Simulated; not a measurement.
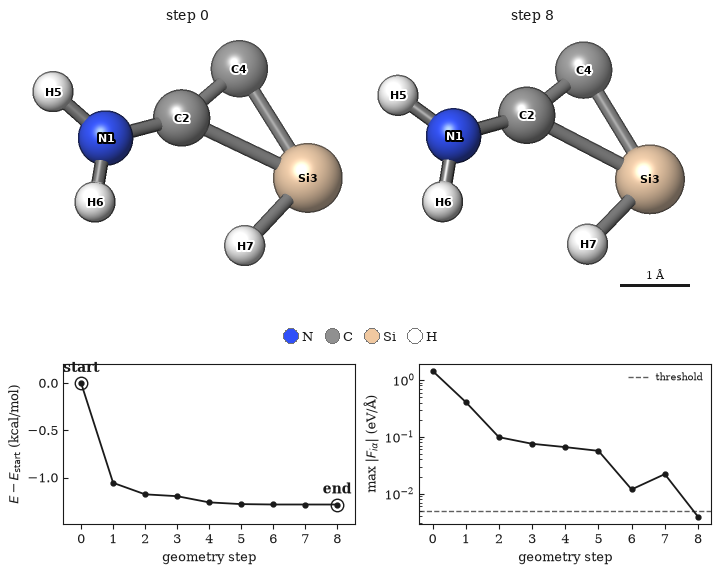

First and last geometry of a relaxation of C2H3NSi, with the history of the run. A ball-and-stick model, seen at a tilt.



These are results of RKS PBE0-D4/def2-TZVP, not measurements. Settings: force threshold 0.005 eV/Å; at most 200 steps.

What do the curves and the structures tell?

Answer. It converged. The atom that moves furthest after the best rigid fit is N1 (0.093 Å). By element the largest moves are N 0.093 Å, H 0.073 Å, Si 0.046 Å, C 0.042 Å. Some distances before and after: C2–C4 1.310 → 1.278 Å, Si3–H7 1.591 → 1.563 Å, Si3–C4 1.883 → 1.866 Å, N1–H5 1.022 → 1.008 Å. Among the angles between lasting bonds that change: N1–C2–C4 158.2° → 161.2°, N1–C2–Si3 140.1° → 137.2°, C2–N1–H6 121.3° → 119.0°. After 8 geometry steps the energy has fallen by 1.28 kcal/mol. Largest force component: 1.4 eV/Å at the start, 0.0039 eV/Å at the end.

```csv
step,"E − E(0), kcal/mol","largest force component, eV/Å"
0,0.00,1.4410
1,-1.06,0.4087
2,-1.18,0.0985
3,-1.20,0.0754
4,-1.26,0.0659
5,-1.28,0.0566
6,-1.28,0.0119
7,-1.28,0.0221
8,-1.28,0.0039
```

The PBE0-D4/def2-TZVP run behind this (7 atoms in its input) took 26 s of wall time on 2 threads of Arm Neoverse V2. Launch command: `dft run in.yaml --threads 2 --pin off --events-out ev --progress --plain --max-ram 4352MiB`. The host was shared, and the program was a development build.
